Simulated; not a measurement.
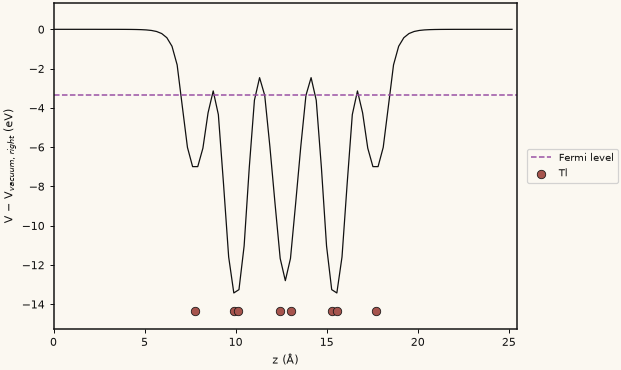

Plane-averaged electrostatic potential energy of an electron across the slab; circles at the bottom mark the heights of the atoms.

Calculation on a (101) slab cut from Tl (P6_3/mmc), 8 atoms in the cell.

Computed with an electronic-structure code: DFT PBE, scalar-relativistic, plane waves, PAW, no spin polarisation, 10×6×1 k mesh, 420 eV cutoff, Gaussian smearing of 0.1 eV.

> Read off the work function of each face.

The work function is 3.34 eV, the same on both faces. The two vacuum levels agree, so the slab has no net dipole along its normal.

> How thick are slab and vacuum?

The outermost atoms are 9.9 Å apart, which leaves 15.5 Å of vacuum in a cell 25.5 Å high.

Spin-orbit coupling is left out, which matters for Tl.

Run time: the PBE single point behind this (8 atoms in its input) needed 3.7 min of wall time on 2 threads of Arm Neoverse V1, with a peak memory of 1.8 GiB. The host was shared, and the program was a development build.
